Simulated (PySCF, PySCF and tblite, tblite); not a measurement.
# C₆H₆Cl₂: telling isomers apart by computed NMR, part 4 of 4

PySCF and tblite. Atoms count from 0.

## (24) Shieldings, isomer A, conformer 1: wB97X/pcSseg-1

What the job is given:

```
{"job": {"xc": "wB97X", "basis": "pcSseg-1", "kind": "nmr", "pop": false}, "charge": 0, "multiplicity": 1}
C      1.942415     0.571816    -0.284938
C      0.698193     0.157145    -0.107773
C      0.211628    -1.274373    -0.149384
C     -1.262367    -1.146601     0.115138
C     -1.637837     0.113908     0.289634
C     -0.482866     1.054551     0.173286
Cl    -0.254518     1.965895     1.689984
Cl    -0.743412     2.214133    -1.157343
H      2.200163     1.621215    -0.237420
H      2.754427    -0.113346    -0.484107
H      0.405900    -1.738400    -1.122076
H      0.703818    -1.890065     0.610783
H     -1.903253    -2.016708     0.149408
H     -2.632971     0.480356     0.492644
```

The log of the run:

```text
coarse grid: 13488 points
cycle   1  E = -1152.3173547599  dE =  1.660e+00  |g| = 5.727e-01  |ddm| = 3.611e+00
cycle   2  E = -1152.3232976472  dE = -5.943e-03  |g| = 6.404e-01  |ddm| = 1.313e+00
cycle   3  E = -1152.4128990958  dE = -8.960e-02  |g| = 5.481e-02  |ddm| = 7.124e-01
cycle   4  E = -1152.4137064342  dE = -8.073e-04  |g| = 3.523e-02  |ddm| = 1.136e-01
cycle   5  E = -1152.4140274054  dE = -3.210e-04  |g| = 6.253e-03  |ddm| = 4.579e-02
cycle   6  E = -1152.4140448943  dE = -1.749e-05  |g| = 1.939e-03  |ddm| = 1.673e-02
cycle   7  E = -1152.4140466997  dE = -1.805e-06  |g| = 5.824e-04  |ddm| = 5.111e-03
final grid: 122976 points
cycle   8  E = -1152.4747905625  dE = -1.604e-04  |g| = 5.948e-03  |ddm| = 5.003e-02
cycle   9  E = -1152.4747952996  dE = -4.737e-06  |g| = 4.204e-03  |ddm| = 1.233e-02
cycle  10  E = -1152.4747983609  dE = -3.061e-06  |g| = 8.242e-04  |ddm| = 4.593e-03
cycle  11  E = -1152.4747985031  dE = -1.423e-07  |g| = 4.314e-04  |ddm| = 1.430e-03
cycle  12  E = -1152.4747985484  dE = -4.526e-08  |g| = 5.888e-05  |ddm| = 5.326e-04
cycle  13  E = -1152.4747985495  dE = -1.184e-09  |g| = 2.414e-05  |ddm| = 1.224e-04
cycle  14  E = -1152.4747985498  dE = -2.169e-10  |g| = 7.506e-06  |ddm| = 4.349e-05
converged SCF energy = -1152.4747985498

GIAO shielding tensors (ppm)
atom      isotropic    diamagn.    paramagn.     s11        s22        s33       span
  0 C       62.517     249.536    -187.019    -56.100     72.373    171.277    227.377
  1 C       27.074     258.699    -231.625    -90.236     43.188    128.270    218.506
  2 C      149.655     244.725     -95.070    130.620    148.187    170.158     39.538
  3 C       49.401     253.926    -204.525    -61.118     58.286    151.037    212.155
  4 C       43.809     252.086    -208.277    -67.640     74.708    124.358    191.998
  5 C       97.120     239.272    -142.152     85.669     97.764    107.928     22.259
  6 Cl     567.874    1146.460    -578.586    303.775    416.658    983.188    679.413
  7 Cl     567.799    1146.456    -578.657    303.761    416.447    983.188    679.427
  8 H       25.266      29.513      -4.246     21.116     23.823     30.860      9.745
  9 H       25.778      29.408      -3.630     23.213     24.387     29.734      6.521
 10 H       28.499      28.505      -0.005     24.420     26.958     34.119      9.699
 11 H       28.500      28.509      -0.009     24.420     26.960     34.119      9.700
 12 H       25.577      29.202      -3.625     24.097     25.290     27.343      3.246
 13 H       25.559      30.200      -4.642     24.215     24.859     27.602      3.387
```

Run time: 25 s. Hardware: 1 thread of AMD EPYC 9R45, shared host.

This run: HOMO -9.89 eV, LUMO 1.14 eV; dipole 2.92 D.

## (25) Single-point energy, isomer A, conformer 1: BHandHLYP/6-311G**

The job, as its differences from that of step 24:

```diff
@@ -1,2 +1,2 @@
-{"job": {"xc": "wB97X", "basis": "pcSseg-1", "kind": "nmr", "pop": false}, "charge": 0, "multiplicity": 1}
+{"job": {"xc": "BHandHLYP", "basis": "6-311G**", "kind": "sp"}, "charge": 0, "multiplicity": 1}
 C      1.942415     0.571816    -0.284938
```

The log of the run:

```text
coarse grid: 13488 points
cycle   1  E = -1152.4440046621  dE =  1.485e+00  |g| = 5.218e-01  |ddm| = 3.324e+00
cycle   2  E = -1152.4330368264  dE =  1.097e-02  |g| = 6.286e-01  |ddm| = 1.206e+00
cycle   3  E = -1152.5192324205  dE = -8.620e-02  |g| = 7.745e-02  |ddm| = 7.428e-01
cycle   4  E = -1152.5203665992  dE = -1.134e-03  |g| = 4.925e-02  |ddm| = 1.300e-01
cycle   5  E = -1152.5209501443  dE = -5.835e-04  |g| = 7.718e-03  |ddm| = 4.456e-02
cycle   6  E = -1152.5209646756  dE = -1.453e-05  |g| = 2.180e-03  |ddm| = 1.078e-02
cycle   7  E = -1152.5209659902  dE = -1.315e-06  |g| = 4.122e-04  |ddm| = 3.148e-03
final grid: 122976 points
cycle   8  E = -1152.5300617258  dE = -1.511e-05  |g| = 3.369e-03  |ddm| = 1.839e-02
cycle   9  E = -1152.5300621226  dE = -3.968e-07  |g| = 3.117e-03  |ddm| = 6.396e-03
cycle  10  E = -1152.5300644241  dE = -2.302e-06  |g| = 5.068e-04  |ddm| = 3.577e-03
cycle  11  E = -1152.5300644799  dE = -5.576e-08  |g| = 1.782e-04  |ddm| = 7.037e-04
cycle  12  E = -1152.5300644881  dE = -8.171e-09  |g| = 3.725e-05  |ddm| = 2.000e-04
cycle  13  E = -1152.5300644884  dE = -3.254e-10  |g| = 1.134e-05  |ddm| = 4.281e-05
converged SCF energy = -1152.5300644884
```

Wall time 8.9 s (1 thread of AMD EPYC 9R45, shared host).

Key values: HOMO -8.51 eV, LUMO 0.15 eV; dipole 3.09 D.

## (26) Boltzmann average, isomer A: properties at wB97X/pcSseg-1

What the job is given:

```
{"job": {"study": "conf", "smiles": "C=C1CC=CC1(Cl)Cl", "search": {"seed": 2278, "n_embed": 90, "ff_keep": 18, "window": 2.5, "nmax": 4, "temps": [250, 298.15, 350], "t_ref": 298.15, "order": 0.0005}, "level": {"nmr": {"xc": "wB97X", "basis": "pcSseg-1"}, "sp": {"xc": "BHandHLYP", "basis": "6-311G**"}, "alter": {"geometry": "GFN1-xTB"}, "change": "wB97X/pcSseg-1; energies BHandHLYP/6-311G**; GFN1-xTB geometries"}, "kind": "conf"}, "charge": 0, "multiplicity": 1}
C      1.942415     0.571816    -0.284938
C      0.698193     0.157145    -0.107773
C      0.211628    -1.274373    -0.149384
C     -1.262367    -1.146601     0.115138
C     -1.637837     0.113908     0.289634
C     -0.482866     1.054551     0.173286
Cl    -0.254518     1.965895     1.689984
Cl    -0.743412     2.214133    -1.157343
H      2.200163     1.621215    -0.237420
H      2.754427    -0.113346    -0.484107
H      0.405900    -1.738400    -1.122076
H      0.703818    -1.890065     0.610783
H     -1.903253    -2.016708     0.149408
H     -2.632971     0.480356     0.492644
```

The log of the run:

```text
conformer  sym    E(xTB)   E(DFT)   G(298.15 K)  weight  dipole/D
    1     Cs      0.000    0.000    0.000   1.0000    3.091

mean shielding (ppm) by class
class atoms           250 K   298.15 K      350 K
  0 C  0             62.517     62.517     62.517
  1 C  1             27.074     27.074     27.074
  2 C  2            149.655    149.655    149.655
  3 C  3             49.401     49.401     49.401
  4 C  4             43.809     43.809     43.809
  5 C  5              97.12      97.12      97.12
  6 Cl 6,7          567.836    567.836    567.836
  7 H  8             25.266     25.266     25.266
  8 H  9             25.778     25.778     25.778
  9 H  10,11         28.499     28.499     28.499
 10 H  12            25.577     25.577     25.577
 11 H  13            25.558     25.558     25.558
```

Wall time 34 s (1 thread of AMD EPYC 9R45, shared host). This counts the runs that the step sums up.

Against the first level, at 298 K (shieldings, ppm; largest changes first):

| atoms | mPW1PW91/pcSseg-1 in dichloromethane | wB97X/pcSseg-1 | change |
| --- | --- | --- | --- |
| Cl6, Cl7 | 537 | 568 | +31 |
| C5 | 85.1 | 97.1 | +12.0 |
| C3 | 42.3 | 49.4 | +7.1 |
| C2 | 144.2 | 149.7 | +5.5 |
| C0 | 59.3 | 62.5 | +3.2 |
| C1 | 24.1 | 27.1 | +3.0 |
| H12 | 25.23 | 25.58 | +0.34 |
| H10, H11 | 28.16 | 28.50 | +0.34 |
| C4 | 43.6 | 43.8 | +0.2 |
| H9 | 25.59 | 25.78 | +0.18 |

Weights: from PBE0/def2-SVP in dichloromethane energies 1: 100 %; from BHandHLYP/6-311G** energies 1: 100 % (with a dispersion term where the level has one and the same thermal terms, so they don't follow from the SCF energies alone). Times: 28 s and 34 s.

## (27) The test of assignment

What the job is given:

```
{"job": {"study": "set", "relation": "constitutional isomers", "members": [{"smiles": "[CH2:1]=[C:2]1[CH2:3][CH:4]=[CH:5][C:6]1([Cl:7])[Cl:8]"}, {"smiles": "[CH2:1]=[C:2]=[CH:3][C:4](=[CH2:5])[CH:6]([Cl:7])[Cl:8]"}, {"smiles": "[CH2:1]=[C:2]([Cl:3])[C:4]1=[CH:5][C@H:6]([Cl:7])[CH2:8]1"}, {"smiles": "[Cl:1]/[CH:2]=[C:3]1\\[CH:4]=[C:5]([CH2:6][Cl:7])[CH2:8]1"}, {"smiles": "[CH2:1]=[C:2]1[CH:3]=[C:4]([CH3:5])[C:6]1([Cl:7])[Cl:8]"}], "charge": 0, "search": {"seed": 2278, "n_embed": 90, "ff_keep": 18, "window": 2.5, "nmax": 4, "temps": [250, 298.15, 350], "t_ref": 298.15, "order": 0.0005}, "level": {"nmr": {"xc": "mPW1PW91", "basis": "pcSseg-1", "solvent": "dichloromethane"}, "sp": {"xc": "PBE0", "basis": "def2-SVP", "solvent": "dichloromethane"}}, "dp4": {"C": [1.5, 10], "H": [0.12, 10]}, "second_levels": [{"nmr": {"xc": "wB97X", "basis": "pcSseg-1"}, "wide": true, "sp": {"xc": "BHandHLYP", "basis": "6-311G**"}, "alter": {"geometry": "GFN1-xTB"}, "change": "wB97X/pcSseg-1; energies BHandHLYP/6-311G**; GFN1-xTB geometries"}], "kind": "set"}, "charge": 0, "multiplicity": 1}
C      1.939523     0.573033    -0.284147
C      0.700118     0.151479    -0.108511
C      0.210362    -1.274082    -0.149208
C     -1.257061    -1.147768     0.113995
C     -1.636887     0.109363     0.288977
C     -0.481543     1.041023     0.171862
Cl    -0.251308     1.975387     1.685991
Cl    -0.738690     2.223016    -1.153140
H      2.190876     1.618298    -0.236154
H      2.743804    -0.113774    -0.482361
H      0.405111    -1.735521    -1.120309
H      0.702580    -1.886829     0.609805
H     -1.900913    -2.008786     0.149899
H     -2.626651     0.474689     0.491135
```

The log of the run:

```text
isomer  G rel   conformers  SMILES
A     0.000      1   C=C1CC=CC1(Cl)Cl
B    28.324      2   C=C=CC(=C)C(Cl)Cl
C    15.369      1   C=C(Cl)C1=C[C@H](Cl)C1
D    17.238      1   Cl/C=C1\C=C(CCl)C1
E    14.502      1   C=C1C=C(C)C1(Cl)Cl

signals of isomer A at the second level: probabilities [1.0, 0.0, 0.0, 0.0, 0.0]
```

The 5 candidates (constitutional isomers), with energies and dipoles from their ensembles above, at 298 K; shieldings at mPW1PW91/pcSseg-1 in dichloromethane:

| isomer | SMILES | conformers | ΔE | ΔG | μ rms (D) |
| --- | --- | --- | --- | --- | --- |
| A | C=C1CC=CC1(Cl)Cl | 1 | 0.00 | 0.00 | 3.54 |
| B | C=C=CC(=C)C(Cl)Cl | 2 | 31.99 | 28.32 | 2.39 |
| C | C=C(Cl)C1=C[C@H](Cl)C1 | 1 | 16.01 | 15.37 | 2.72 |
| D | Cl/C=C1\C=C(CCl)C1 | 1 | 18.58 | 17.24 | 2.32 |
| E | C=C1C=C(C)C1(Cl)Cl | 1 | 16.13 | 14.50 | 3.02 |

Energies in kcal/mol.

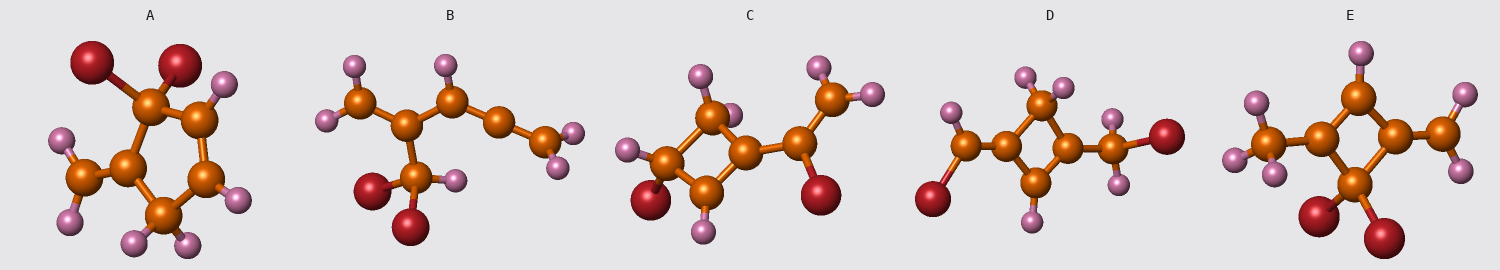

The leading conformer of each candidate.

The signals of isomer A, computed at a second level (wB97X/pcSseg-1 on GFN1-xTB geometries), stand in for a spectrum. The test takes 6 C values, 6 H values (hydrogens on carbon alone). Each candidate's shieldings are matched to them as sorted lists by a straight-line fit, or by a shift alone where signals are few or close (slope 1; a small slope inflates the errors), and the errors are weighed by Student-t tails (C: width 1.5 ppm, H: width 0.12 ppm).

| candidate | C slope | C mean error | C largest | H slope | H mean error | H largest | P(C) | P(H) | P(all) |
| --- | --- | --- | --- | --- | --- | --- | --- | --- | --- |
| A | 0.96 | 2.6 | 6.1 | 0.95 | 0.05 | 0.14 | 100.0 | 100.0 | 100.0 |
| B | 0.89 | 30.7 | 62.5 | 0.20 | 0.81 | 1.87 | 0.0 | 0.0 | 0.0 |
| C | 1.01 | 10.8 | 28.7 | 0.94 | 0.36 | 0.79 | 0.0 | 0.0 | 0.0 |
| D | 1.10 | 10.4 | 28.8 | 0.82 | 0.62 | 1.26 | 0.0 | 0.0 | 0.0 |
| E | 1.27 | 7.1 | 18.6 | 0.97 | 0.85 | 2.55 | 0.0 | 0.0 | 0.0 |

Errors in ppm, probabilities in per cent.

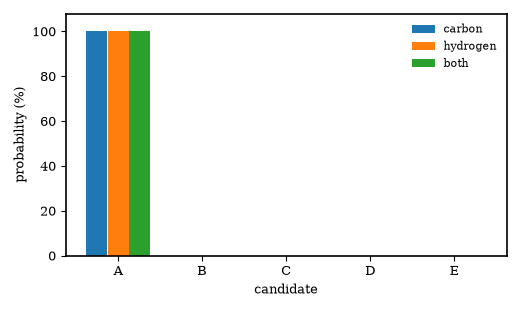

Probabilities for the signals of isomer A.

## (28) Outcome

This closing draws on all 4 parts.

| quantity | value |
| --- | --- |
| conformers, isomer A | 1; the first in weight is no. 1 (Cs), 100 % at 298 K |
| root-mean-square dipole, isomer A | 3.54 D |
| averaged $^{13}$C shifts, isomer A (mPW1PW91/pcSseg-1 in dichloromethane) | 162.8, 144.5, 143.3, 127.5, 101.8, 42.7 ppm |
| averaged $^{1}$H shifts, isomer A (mPW1PW91/pcSseg-1 in dichloromethane) | 6.60, 6.51, 6.30, 6.15, 3.58 ppm |
| conformers, isomer B | 2; the first in weight is no. 2 (C1), 70 % at 298 K |
| root-mean-square dipole, isomer B | 2.39 D |
| averaged $^{13}$C shifts, isomer B (mPW1PW91/pcSseg-1 in dichloromethane) | 223.1, 150.5, 126.6, 97.2, 87.1, 85.3 ppm |
| averaged $^{1}$H shifts, isomer B (mPW1PW91/pcSseg-1 in dichloromethane) | 6.63, 6.28, 6.10, 5.80, 5.67 ppm |
| conformers, isomer C | 1; the first in weight is no. 1 (C1), 100 % at 298 K |
| root-mean-square dipole, isomer C | 2.72 D |
| averaged $^{13}$C shifts, isomer C (mPW1PW91/pcSseg-1 in dichloromethane) | 153.4, 144.9, 144.4, 127.4, 57.1, 45.5 ppm |
| averaged $^{1}$H shifts, isomer C (mPW1PW91/pcSseg-1 in dichloromethane) | 6.52, 6.02, 5.96, 4.91, 3.45, 2.82 ppm |
| conformers, isomer D | 1; the first in weight is no. 1 (C1), 100 % at 298 K |
| root-mean-square dipole, isomer D | 2.32 D |
| averaged $^{13}$C shifts, isomer D (mPW1PW91/pcSseg-1 in dichloromethane) | 161.6, 145.8, 141.5, 116.3, 49.2, 39.6 ppm |
| averaged $^{1}$H shifts, isomer D (mPW1PW91/pcSseg-1 in dichloromethane) | 6.82, 5.89, 4.68, 3.21 ppm |
| conformers, isomer E | 1; the first in weight is no. 1 (Cs), 100 % at 298 K |
| root-mean-square dipole, isomer E | 3.02 D |
| averaged $^{13}$C shifts, isomer E (mPW1PW91/pcSseg-1 in dichloromethane) | 171.2, 162.3, 144.8, 103.2, 96.8, 13.4 ppm |
| averaged $^{1}$H shifts, isomer E (mPW1PW91/pcSseg-1 in dichloromethane) | 6.73, 5.39, 5.19, 2.29 ppm |
| lowest in free energy | isomer A |
| signals of A (wB97X/pcSseg-1 on GFN1-xTB geometries) | best fit A, 100 % |

**Reading.** The search found one conformer for isomer A in the window, so the averages are its own values. Conformer 2 leads for isomer B with 70 % at 298 K, and its share goes from 69 % at 250 K to 71 % at 350 K. It is not the lowest in DFT energy (no. 1 is): its mirror image counts too, which doubles its weight. Among conformers of isomer B over 5 %, H12 differs by 0.67 ppm, while the average moves by 0.02 ppm from 250 to 350 K. The search found one conformer for isomer C in the window, so the averages are its own values. The search found one conformer for isomer D in the window, so the averages are its own values. The search found one conformer for isomer E in the window, so the averages are its own values. Going from mPW1PW91/pcSseg-1 in dichloromethane to wB97X/pcSseg-1 moves Cl6 of isomer A most, by 31 ppm of raw shielding (the geometries differ too). The test names the right isomer, A, with 100 %. The stand-in spectrum is computed, so it shares conformers and some errors with the candidates; a measured one would test harder.
